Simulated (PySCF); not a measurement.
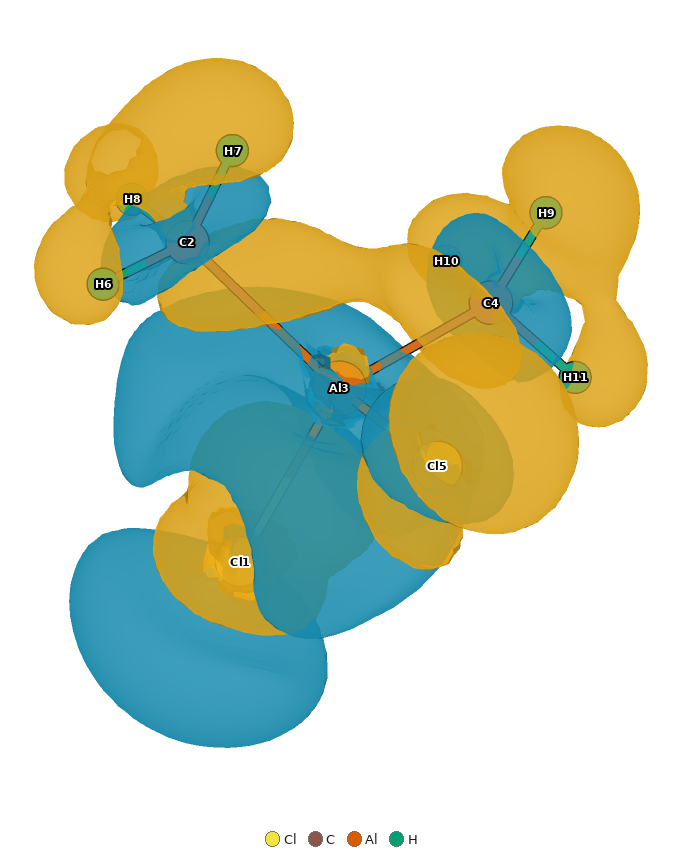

C₂H₆AlCl₂, charge −1, SMILES `[Cl-].C[Al](C)Cl`. Density of the complex less the densities of the two fragments at the same geometry, ±0.01 e/Å³ (yellow: gain, teal: loss). Fragment A: Cl(−1) (atom 1); fragment B: AlH6C2Cl.

Computed with PySCF, B3LYP/def2-SVPD, geometry: GFN2-xTB. GFN2-xTB bond lengths at metals and heavier atoms can be off by up to 0.1 Å and shapes distorted, which carries into these values.

Which way does charge flow?

Answer. Hirshfeld charges show 0.184 e passing from A to B. By Hirshfeld charges, electrons gather most on Cl5 (−0.087 e) and leave Cl1 most (+0.184 e); 0.72 e is displaced in all.

What is the interaction energy, and which contacts carry it?

Answer. The counterpoise-corrected interaction energy of the frozen fragments is −63.8 kcal/mol without dispersion correction and −67.2 kcal/mol with D3(BJ). The pair geometry is semi-empirical, not a minimum at this level. Contacts: Cl1···Al3, strong, partly covalent contact, 2.12 Å, ρ = 0.063 a.u. The pose is a local one from a semi-empirical search, not shown to be the most stable.

The PySCF run took 61 s on 1 thread of Arm Neoverse V1, with other jobs on the host, peak memory 0.79 GiB.
